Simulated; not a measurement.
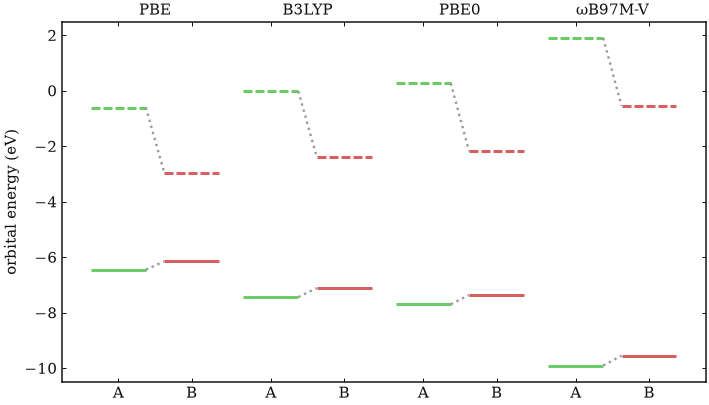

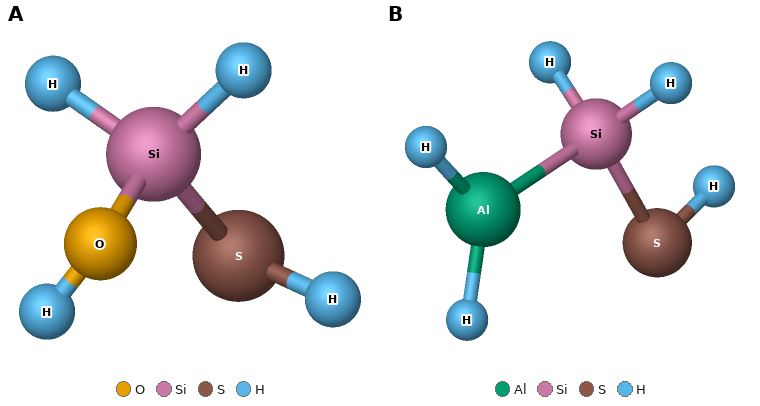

One change: A, SiH₄SO (SMILES O[SiH2]S), becomes B, AlSiH₅S (SMILES [AlH2][SiH2]S). OH on Si is replaced by AlH₂. HOMO (solid) and LUMO (dashed) computed in def2-TZVPP at PBE0-D4/def2-TZVP geometries, both minima by their frequencies, gas phase. Empty levels above zero depend strongly on the basis.

> What does the change do to HOMO and LUMO?

PBE: the HOMO rises by 0.30 eV, the LUMO falls by 2.34 eV, and the separation goes from 5.84 to 3.20 eV. B3LYP: the HOMO rises by 0.33 eV, the LUMO falls by 2.36 eV, and the separation goes from 7.42 to 4.74 eV. PBE0: the HOMO rises by 0.33 eV, the LUMO falls by 2.45 eV, and the separation goes from 7.96 to 5.18 eV. ωB97M-V: the HOMO rises by 0.36 eV, the LUMO falls by 2.44 eV, and the separation goes from 11.80 to 9.00 eV.

> Do the functionals agree on the effect?

They agree on the direction for both levels; the HOMO shift lies between 0.30 and 0.36 eV and the LUMO shift between −2.45 and −2.34 eV, while the separations themselves differ by up to 6.0 eV between functionals.
